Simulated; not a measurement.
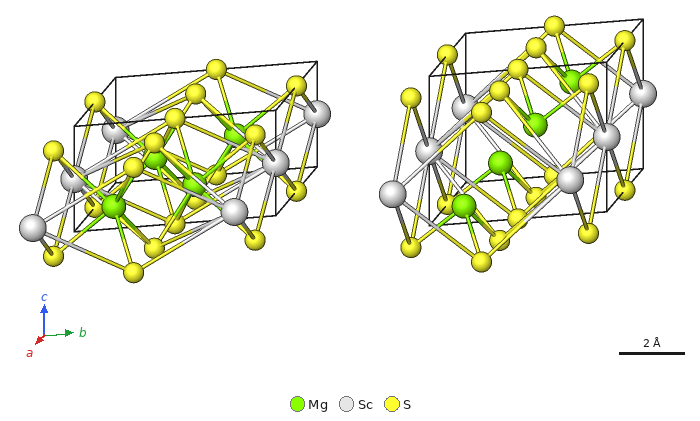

Two geometries of solid Mg2ScS3 (built on the CsAu3S2 type) (coarse preliminary run), drawn at one scale. One is the start of a relaxation, the other its converged end. Style: ball-and-stick. Shown: the cell of the calculation, repeated 2 × 1 × 1 with one cell outlined, slightly off an axis.

The calculation used DFT PBE, scalar-relativistic, plane waves, PAW. Set-up: plane-wave cutoff 420 eV; k-point mesh 3 × 3 × 4; occupations gaussian; smearing width 0.1 eV; no spin polarisation; cell and atoms relaxed; force threshold 0.04 eV/Å; at most 70 steps.

Which geometry has the lower energy?

The left one is the relaxed one. Case: CsAu3S2 type (P-3m1, No. 164). Over 8 accepted moves (9 points after the start) the energy falls by 984 meV per atom. The largest force component goes from 4.1 to 0.011 eV/Å. Pressure: 8.79 GPa at the start and 0.15 GPa at the end. At 1 point the geometry stayed and the basis and grid were re-selected for the new cell (energy shift of 1.0 meV per atom at most each time). The largest moves relative to the cell, 0.69 Å, are those of Mg atoms. S and Sc stay in place. The drawn cell changes as follows: a = b 5.824 → 6.613 Å (+13.6 %), c 4.778 → 3.366 Å (−29.6 %); the volume changes by −9.2 %. Near-neighbour distances that change, for instance: Sc–Sc 4.778 → 3.366 Å, Mg–S 3.773 → 2.546 Å, S–S 2.912 → 3.307 Å, Mg–S 2.188 → 2.543 Å. New bonds form, among them: Mg–S (3.77 → 2.55 Å). Bond angles that change, for instance: S–Mg–S 83.4° → 81.1°. The space group (tolerance 0.01 Å) goes from P-3m1 (No. 164) to P6/mmm (No. 191). Cost: 26 s on 1 thread of Oxide Virtual Turin-like Processor (Zen 5) (shared host), peak memory 0.46 GiB.
